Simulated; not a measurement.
# VSbS: a trial structure relaxed, part 2 of 3

Where does this trial cell of VSbS go when cell and atoms are let free?

DFT PBE, scalar-relativistic, plane waves, PAW.

**4. Final relaxation**

The end of the coarse run is made exact in the group found at a tolerance of 0.06 Å and reduced to its primitive cell.

File input.yaml:

```yaml
crystal:
  lattice:
    - [3.3057903148, 0.0, 0.0]
    - [0.0, 3.3057903148, 0.0]
    - [0.0, 0.0, 6.3857106202]
  atoms:
    - { symbol: V, position: [0.5, 0.5, 0.5], spin: 2.21 }
    - { symbol: Sb, position: [0.0, 0.0, 0.0] }
    - { symbol: S, position: [0.0, 0.0, 0.5] }
basis:
  ecutwfc: 420
kpoints:
  mp_grid: { grid: [14, 14, 8] }
hamiltonian:
  xc: pbe
scf:
  occupations: { method: gaussian, width: 0.1 }
output:
  forces: true
  stress: true
  eigenvalues: true
  populations: true
magnetization:
  spin_polarized: true
relax:
  adjacent_minimum: "off"
  f_tol: 0.01
  max_steps: 80
  cell: { stress_tol: 0.05 }
```

Launch:

```bash
$ dft run input.yaml --threads 1 --pin off --max-ram 2560MiB --backend cpu --events-out ev --progress --plain --runs-dir out
```

Standard output:

```text
Warning: RAYON_NUM_THREADS=1 ignored (pool sized by the plan → 1); use --threads N
Engine: dft, aarch64-unknown-linux-gnu
Pseudopotentials: kind: paw
Pseudopotential: V, paw, valence charge 13, recommended cutoff 420 eV (normal), V.paw
Pseudopotential: Sb, paw, valence charge 15, recommended cutoff 420 eV (normal), Sb.paw
Pseudopotential: S, paw, valence charge 6, recommended cutoff 420 eV (normal), S.paw
Functional definition: PBE
  parameter kappa = 0.804
  parameter beta = 0.06672455060314922
  exchange = pbe_x(kappa = kappa, mu = beta*pi^2/3)
  correlation = pbe_c(beta = beta)
Crystal: 3 atoms, lattice volume = 69.785 Å³
Basis set: ecut = 420 eV, 1389 PW (Γ), exchange–correlation on 48×48×90 points (8 copies of the dense FFT grid, shifted against one another)
Bands: 23, of which v1, the nominal top of the filled ones, is band 17 counted from 1 (16 counted from 0)
Symmetry: 16 space group operations
Space group: P4/mmm (ITA 123), of the structure as read, at distance tolerance 4.1e-5 Å
Magnetic group: BNS 123.339 (UNI 999), of the structure as read, at distance tolerance 4.1e-5 Å
k-points: 180 of 1568
Non-local potential: V, projectors of the file, l = 0: 3, l = 1: 2, l = 2: 3, l = 3: 1
Non-local potential: Sb, projectors of the file, l = 0: 2, l = 1: 2, l = 2: 2, l = 3: 2
Non-local potential: S, projectors of the file, l = 0: 2, l = 1: 2, l = 2: 2
PAW form: soft (Blöchl's): semilocal exchange-correlation on the pseudo side does not see the compensation charge
PAW one-centre angular grid: V, 590 points (default); XC on 64 Gauss nodes
PAW one-centre angular grid: Sb, 590 points (default); XC on 64 Gauss nodes
PAW one-centre angular grid: S, 110 points (default); XC on 64 Gauss nodes
Initial density: superposition of atomic densities (chi_scale 0.1, normalization cell, long waves kept (reshape's long-wave potential 0.02 eV rms))
Starting moments: Σ|m| = 2.21 μB on 1 of 3 sites
Initial wavefunctions: pseudopotential atomic-orbital guess
Functional: x = pbe(κ = 0.804, μ = 0.2195149727645171), c = pbe(β = 0.06672455060314922)
SCF iter   1: F=—  HF=-10297.820561 eV  |F-HF|=—  |Δ(HF+E_count)|=         —  Δρ=4.20e-2 (↑4.20e-2 ↓2.24e-2)  dr2=5.49e0  dr2_m=1.23e-1  M=2.373 μB ∫|m|=2.500 μB  β_m=0.30  ethr=3.10e-3  ⟨swp⟩=5.3  Hψ=35322  notcnv=0
Mixer restart at iter 1: flushing history
preconditioner: auto → Kerker (q_TF=auto, 2.420 Å⁻¹)  [metal: Δε(μ)=0.008 eV  Ē_g=7.407 eV  σ=0.100 eV  W_gap=0.04  n_scr=16 (ndim 8)  ℏωp=17.8 eV  f_vac=0.000  D(μ)=3.73/eV (n_scr^D=38)]
spin=Collinear: Kerker preconditioning applied to the charge; magnetization (m = ρ↑ − ρ↓) channel mixes plain (no charge-response kernel on spin).
SCF iter   2: F=—  HF=-10298.646948 eV  |F-HF|=—  |Δ(HF+E_count)|=   8.26e-1  Δρ=2.41e-2 (↑2.41e-2 ↓1.44e-2)  dr2=2.71e0  dr2_m=4.78e-2  M=2.385 μB ∫|m|=2.531 μB  β_m=0.51  ethr=3.10e-3  ⟨swp⟩=2.1  Hψ=13958  notcnv=0  defer=252
SCF iter   3: F=—  HF=-10298.876312 eV  |F-HF|=—  |Δ(HF+E_count)|=   2.29e-1  Δρ=7.58e-3 (↑7.58e-3 ↓5.97e-3)  dr2=5.06e-1  dr2_m=6.66e-3  M=2.443 μB ∫|m|=2.647 μB  β_m=0.67  ethr=3.10e-3  ⟨swp⟩=2.4  Hψ=13403  notcnv=0  defer=268
SCF iter   4: F=—  HF=-10298.734959 eV  |F-HF|=—  |Δ(HF+E_count)|=   1.41e-1  Δρ=6.96e-3 (↑6.96e-3 ↓4.44e-3)  dr2=1.10e-1  dr2_m=1.50e-3  M=2.483 μB ∫|m|=2.723 μB  β_m=0.83  ethr=1.49e-3  ⟨swp⟩=2.3  Hψ=13682  notcnv=0  defer=233
SCF iter   5: F=—  HF=-10298.805187 eV  |F-HF|=—  |Δ(HF+E_count)|=         —  Δρ=1.97e-3 (↑9.95e-4 ↓1.97e-3)  dr2=3.91e-3  dr2_m=7.88e-4  M=2.500 μB ∫|m|=2.744 μB  β_m=0.83  ethr=3.24e-4  ⟨swp⟩=2.0  Hψ=12369  notcnv=0  defer=231
Mixer restart at iter 5: flushing history
SCF iter   6: F=—  HF=-10298.807827 eV  |F-HF|=—  |Δ(HF+E_count)|=   2.64e-3  Δρ=1.14e-3 (↑1.14e-3 ↓5.78e-4)  dr2=7.14e-4  dr2_m=3.25e-4  M=2.505 μB ∫|m|=2.756 μB  β_m=0.92  ethr=1.15e-5  ⟨swp⟩=2.0  Hψ=16175  notcnv=0  defer=226
SCF iter   7: F=—  HF=-10298.808137 eV  |F-HF|=—  |Δ(HF+E_count)|=   3.09e-4  Δρ=7.17e-4 (↑7.17e-4 ↓2.25e-4)  dr2=6.01e-4  dr2_m=7.09e-5  M=2.498 μB ∫|m|=2.750 μB  β_m=0.82  ethr=2.10e-6  ⟨swp⟩=2.0  Hψ=14963  notcnv=0  defer=226
SCF iter   8: F=—  HF=-10298.808137 eV  |F-HF|=—  |Δ(HF+E_count)|=   3.79e-7  Δρ=1.75e-4 (↑1.75e-4 ↓1.09e-4)  dr2=6.03e-5  dr2_m=3.58e-6  M=2.502 μB ∫|m|=2.756 μB  β_m=0.91  ethr=1.77e-6  ⟨swp⟩=2.2  Hψ=12080  notcnv=0  defer=226
SCF iter   9: F=—  HF=-10298.808156 eV  |F-HF|=—  |Δ(HF+E_count)|=   1.90e-5  Δρ=7.46e-5 (↑7.46e-5 ↓3.57e-5)  dr2=1.93e-5  dr2_m=4.57e-7  M=2.503 μB ∫|m|=2.757 μB  β_m=0.95  ethr=1.77e-7  ⟨swp⟩=2.0  Hψ=10849  notcnv=0  defer=226
SCF iter  10: F=—  HF=-10298.808156 eV  |F-HF|=—  |Δ(HF+E_count)|=   4.70e-7  Δρ=4.52e-5 (↑4.52e-5 ↓1.89e-5)  dr2=2.62e-6  dr2_m=2.84e-7  M=2.502 μB ∫|m|=2.757 μB  β_m=0.98  ethr=5.66e-8  ⟨swp⟩=1.9  Hψ=9371  notcnv=0  defer=226
SCF iter  11: F=—  HF=-10298.808157 eV  |F-HF|=—  |Δ(HF+E_count)|=   9.32e-7  Δρ=2.58e-5 (↑2.58e-5 ↓9.65e-6)  dr2=7.26e-7  dr2_m=7.50e-8  M=2.502 μB ∫|m|=2.757 μB  β_m=0.88  ethr=7.70e-9  ⟨swp⟩=2.0  Hψ=12809  notcnv=0  defer=226
SCF iter  12: F=—  HF=-10298.808157 eV  |F-HF|=—  |Δ(HF+E_count)|=   2.82e-8  Δρ=5.79e-6 (↑5.79e-6 ↓2.19e-6)  dr2=1.36e-7  dr2_m=4.11e-9  M=2.502 μB ∫|m|=2.757 μB  β_m=0.94  ethr=2.14e-9  ⟨swp⟩=2.0  Hψ=14086  notcnv=0  defer=226
SCF iter  13: F=—  HF=-10298.808157 eV  |F-HF|=—  |Δ(HF+E_count)|=   1.90e-9  Δρ=5.31e-6 (↑5.31e-6 ↓1.21e-6)  dr2=5.08e-8  dr2_m=3.66e-9  M=2.502 μB ∫|m|=2.757 μB  β_m=0.97  ethr=4.00e-10  ⟨swp⟩=1.0  Hψ=8294  notcnv=0  defer=226
SCF iter  14: F=-10298.808157 eV  HF=-10298.808157 eV  |F-HF|=4.17e-9  |Δ(HF+E_count)|=  6.88e-10  Δρ=1.58e-6 (↑1.58e-6 ↓3.24e-7)  dr2=4.86e-9  dr2_m=3.18e-10  M=2.502 μB ∫|m|=2.757 μB  ethr=1.49e-10  ⟨swp⟩=5.1  Hψ=29109  notcnv=0
SCF 1 converged in 14 iterations: F = -10298.808157 eV  dr2 = 4.86e-9
relax step   1: F+E_penalty+E_count = -10298.80815732 eV  Δ(F+E_penalty+E_count) = +0.000e0 eV  max|allowed force component| = 2.568e-28 eV/Å  Δτ_max = 0.0000 Å  P = +0.147 GPa  Ω = 69.785 Å³  (14 SCF iters, dr2 threshold 1.00e-7 eV, accepted)
[... 17 lines left out ...]
relax step   2: F+E_penalty+E_count = -10298.82767386 eV  Δ(F+E_penalty+E_count) = -1.952e-2 eV  max|allowed force component| = 5.112e-28 eV/Å  Δτ_max = 0.0000 Å  P = +0.024 GPa  Ω = 69.039 Å³  energy of the carried Pulay correction = +1.340e-4 eV  (9 SCF iters, dr2 threshold 3.00e-7 eV, accepted)
[... 14 lines left out ...]
relax step   3: F+E_penalty+E_count = -10298.85810458 eV  Δ(F+E_penalty+E_count) = -3.043e-2 eV  max|allowed force component| = 3.313e-29 eV/Å  Δτ_max = 0.0000 Å  P = +0.171 GPa  Ω = 66.923 Å³  energy of the carried Pulay correction = +5.246e-4 eV  (8 SCF iters, dr2 threshold 3.00e-7 eV, accepted)
[... 12 lines left out ...]
relax step   4: F+E_penalty+E_count = -10298.85805938 eV  Δ(F+E_penalty+E_count) = +4.520e-5 eV  max|allowed force component| = 1.264e-29 eV/Å  Δτ_max = 0.0000 Å  P = -0.144 GPa  Ω = 67.291 Å³  energy of the carried Pulay correction = +4.527e-4 eV  (7 SCF iters, dr2 threshold 8.89e-8 eV, accepted)
[... 11 lines left out ...]
relax step   5: F+E_penalty+E_count = -10298.85816581 eV  Δ(F+E_penalty+E_count) = -1.064e-4 eV  max|allowed force component| = 3.386e-29 eV/Å  Δτ_max = 0.0000 Å  P = -0.000 GPa  Ω = 67.120 Å³  energy of the carried Pulay correction = +4.860e-4 eV  (7 SCF iters, dr2 threshold 6.14e-8 eV, accepted)
[... 15 lines left out ...]
relax step   6: F+E_penalty+E_count = -10298.85768807 eV  Δ(F+E_penalty+E_count) = +4.777e-4 eV  max|allowed force component| = 3.438e-29 eV/Å  Δτ_max = 0.0000 Å  P = -0.001 GPa  Ω = 67.120 Å³  stress off target by 2.05e-3 GPa  SCF on the basis re-selected at this cell (its energy is not comparable with the rows above)  (10 SCF iters)
basis re-selected at this cell: Δ(F+E_penalty+E_count) = +4.777e-4 eV, ΔP = -0.001 GPa vs the last step (what re-selecting the basis moved, of the pressure what is left beyond the Pulay correction that the steps carried, after the strain that the cell walked since its last selection, with what the two solves' SCF thresholds leave and, on support functions, any second-order correction that the steps lacked; it is no measure of the basis error at this ecutwfc). The dense FFT grid was sized anew with the basis: this SCF ran on 24×24×40 points, the steps before it on 24×24×45, so part of this shift can come from that change (see relax.cell in the input reference). This SCF's stress stands 2.05e-3 GPa from its target on what of the cell is left free (relax.cell.stress_tol is 5.00e-2 GPa) and its largest allowed force component is 3.44e-29 eV/Å (relax.f_tol is 1.00e-2 eV/Å): within both
SCF converged after 10 iterations
Magnetization: 2.6565 μB (18.3282 up, 15.6718 down)
Absolute magnetization: 2.8291 μB (∫|ρ↑−ρ↓|, with the PAW one-centre terms)
Spin contamination: 0.1264 ħ² per cell (⟨S²⟩ above its minimum at these occupations)
Per-site moments (μB) at R_I (Å): [(2.095273439858076, 0.9780379608145023), (-0.03356156666470712, 1.231268329021304), (-0.027456790047178766, 0.9780379608145023)]
Free energy (F): -10298.857688 eV
Harris-Foulkes:  -10298.857688 eV  (|F-HF|=3.64e-12)
Internal energy: -10298.844131 eV  (E = F + TS)
E sigma→0 (E₀):  -10298.850909 eV
Entropy (-TS):   -0.013557 eV (-4.519 meV/atom)
Fermi energy:    10.187785 eV
--- Per-component energies (eV) ---
  E_band       = -389.011528
  E_kinetic    = 649.590952
  E_local      = -3048.275357  (includes V_loc(G=0)·N_el)
  E_nonlocal   = 349.522733
  E_hartree    = 1353.910065
  E_xc         = -364.538481
  E_vxc        = -347.052477  (∫ρ·V_xc dr)
  E_paw        = -6291.003726  (= ΣΔE_a)
  E_vpaw       = -700.617718  (= ΣTr[D̂ρ^β])
  E_aug_tail   = 0.000275  (compensation charges beyond the density's cutoff)
  E_ewald      = -2948.050593
  E_smearing   = -0.013557  (= −TS)
  E_closure    = 0.000000  (closes the sum)
  Σ components = -10298.857688   (vs F -10298.857688, Δ=0.00e0)
--- Forces (eV/Å), atoms counted from 1 ---
  atom   1  V     -0.00000000    -0.00000000     0.00000000
  atom   2  Sb     0.00000000     0.00000000     0.00000000
  atom   3  S      0.00000000     0.00000000     0.00000000
  max |Σ_I F_I| component: 4.89e-29 eV/Å
--- Stress (GPa, compression-positive) ---
       -0.000483       0.000000       0.000000
        0.000000      -0.000483       0.000000
        0.000000       0.000000      -0.002047
  P = ⅓ Tr σ = -0.0010 GPa (-0.010 kbar)
--- Band table (eV; the first three rows and the last of 360) ---
  k-point 0 ↑: bands = ["-55.0104", "-28.9297", "-28.9297", "-28.8505", "-19.1830", "-19.1299", "-19.1299", "-19.1248", "-19.0509", "-5.0806", "-0.1702", "3.6742", "7.2001", "7.2001", "7.3836", "9.1024", "9.5508", "9.5508", "9.6477", "11.5835", "13.0747", "13.0747", "13.3952"]
  k-point 1 ↑: bands = ["-55.0104", "-28.9297", "-28.9297", "-28.8505", "-19.1829", "-19.1299", "-19.1299", "-19.1248", "-19.0509", "-5.0703", "-0.2755", "3.9261", "7.2062", "7.2062", "7.3842", "9.1024", "9.4331", "9.5392", "9.5392", "11.4431", "13.0657", "13.0657", "13.4536"]
  k-point 2 ↑: bands = ["-55.0104", "-28.9297", "-28.9297", "-28.8505", "-19.1828", "-19.1299", "-19.1299", "-19.1248", "-19.0509", "-5.0447", "-0.5014", "4.5885", "7.2213", "7.2213", "7.3855", "8.7765", "9.1024", "9.5109", "9.5109", "11.2366", "13.0444", "13.0444", "13.5869"]
  k-point 179 ↓: bands = ["-52.7133", "-26.9120", "-26.9120", "-26.1759", "-19.1562", "-19.1562", "-19.1538", "-19.0961", "-19.0201", "-3.8006", "2.4532", "4.6984", "4.6984", "7.2776", "7.2776", "7.9046", "10.6158", "11.1847", "11.1847", "11.8301", "12.5286", "12.7688", "13.0102"]
--- Relaxed structure (5 steps of the walk, 5 accepted, 1 SCFs on fresh bases) ---
  F+E_penalty+E_count = -10298.85768807 eV   max|allowed force component| = 3.438e-29 eV/Å   (the final SCF, on the basis selected at the relaxed cell)
  cell:  # Å, volume = 67.1200 Å³
    - [3.353101936241443, 7.732130578360712e-34, 0.0]
    - [6.18570446268857e-34, 3.353101936241443, 0.0]
    - [0.0, 0.0, 5.9697858376790505]
  atoms:
    - { symbol: V, position: [0.5000000000000001, 0.5000000000000001, 0.5000000000000001] }
    - { symbol: Sb, position: [-6.508892038318372e-35, 1.6982514095133488e-35, 0.0] }
    - { symbol: S, position: [-6.015338000230737e-38, -4.836272487771521e-36, 0.5000000000000001] }
--- Löwdin populations: 3 sites ---
  site symbol       q [e]    m [muB]
     0      V     12.3827     2.7264
     1     Sb     15.0413    -0.0630
     2      S      6.3758    -0.0816
  spilling = 0.005891 (of n_electrons = 34.000000)
```

Run time: 7.2 min. Hardware: 1 thread of Arm Neoverse N1, shared host; peak memory 0.7 GiB.

The steps of the relaxation:

| step | energy from step 1 (eV/cell) | largest force component (eV/Å) | pressure (GPa) | volume (Å³) |
| --- | --- | --- | --- | --- |
| 1 | 0.0000 | 0.0000 | 0.15 | 69.78 |
| 2 | -0.0195 | 0.0000 | 0.02 | 69.04 |
| 3 | -0.0499 | 0.0000 | 0.17 | 66.92 |
| 4 | -0.0499 | 0.0000 | -0.14 | 67.29 |
| 5 | -0.0500 | 0.0000 | 0.00 | 67.12 |
| 6 | -0.0495 | 0.0000 | 0.00 | 67.12 |

Step 1 is the start. Step 6 repeats the geometry before it on a plane-wave basis chosen anew for that cell, so its energy need not be comparable with the rows above.

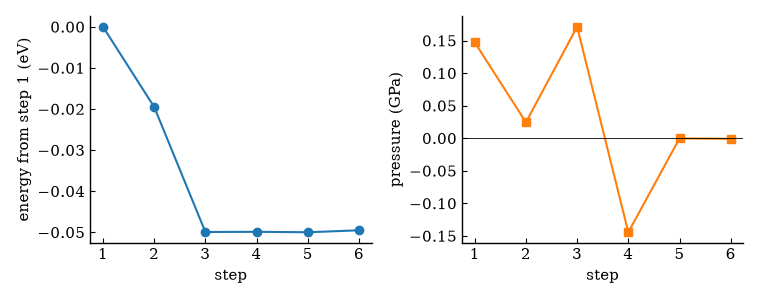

Energy and pressure along the relaxation.

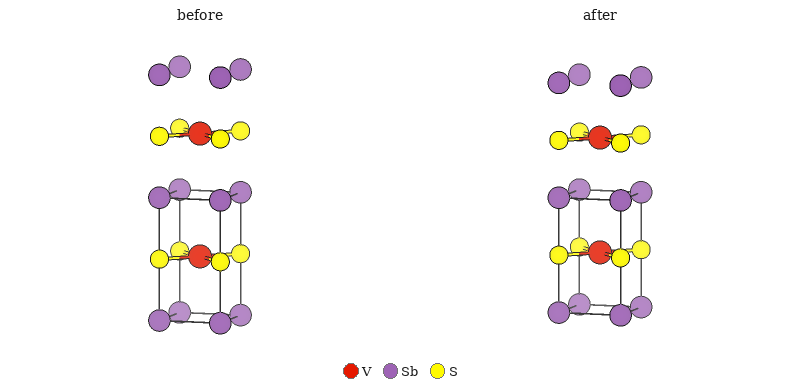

The structure before (left) and after (right) the relaxation, drawn at the same scale.

|  | before | after | change |
| --- | --- | --- | --- |
| a (Å) | 3.306 | 3.353 | +1.4 % |
| b (Å) | 3.306 | 3.353 | +1.4 % |
| c (Å) | 6.386 | 5.970 | -6.5 % |
| volume (Å³/atom) | 23.26 | 22.37 | -3.8 % |
| shortest distance (Å) | 2.338 | 2.371 | +1.4 % |
| space group (0.01 Å) | P4/mmm | P4/mmm | same |

The run keeps the 16 symmetry operations of the start, so it could not have lowered the symmetry.

Site by site:

| atom | moment in the atom's sphere (μB) | Löwdin electrons |
| --- | --- | --- |
| V1 | 2.10 | 12.38 |
| Sb2 | -0.03 | 15.04 |
| S3 | -0.03 | 6.38 |

The Löwdin counts miss 0.20 of the 34 electrons, which the atomic orbitals do not span, so they are no charges.

(Part 2 of 3 ends here.)
